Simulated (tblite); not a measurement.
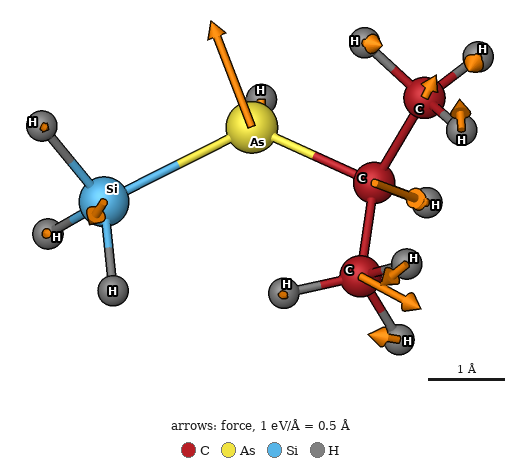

Starting geometry of C₃H₁₁AsSi with the computed forces as orange arrows. A ball-and-stick model, seen at a tilt.

Level of theory: GFN2-xTB geometry optimisation, gas phase (tblite). 

Question: Is this structure relaxed? If not, where do the atoms go?

Answer: It isn't relaxed: the largest force vector, on the As atom, is 3.05 eV/Å. The final displacements have little in common with the starting forces (cosine between the two patterns 0.15). The largest move after the best rigid fit is that of an H atom, 2.00 Å. By element the largest moves are H 2.00 Å, As 0.77 Å, C 0.49 Å, Si 0.42 Å. Near-neighbour distances that change, for instance: As–C 1.936 → 2.009 Å, As–H 1.572 → 1.510 Å, As–Si 2.265 → 2.325 Å, C–H 1.128 → 1.091 Å. Among the angles between lasting bonds that change: Si–As–H 115.0° → 92.7°, C–As–H 114.0° → 94.3°, C–As–Si 116.9° → 100.6°. Among other motions, groups turn about C–C by about 55°, C–C by about 40°. Over 132 geometry steps the energy falls by 1.666 eV.

Run time: the GFN2-xTB geometry optimisation behind this (16 atoms in its input) needed 0.85 s of wall time on one thread of Arm Neoverse V1, with a peak memory of 0.18 GiB. The host was shared with other jobs, which can slow a run.
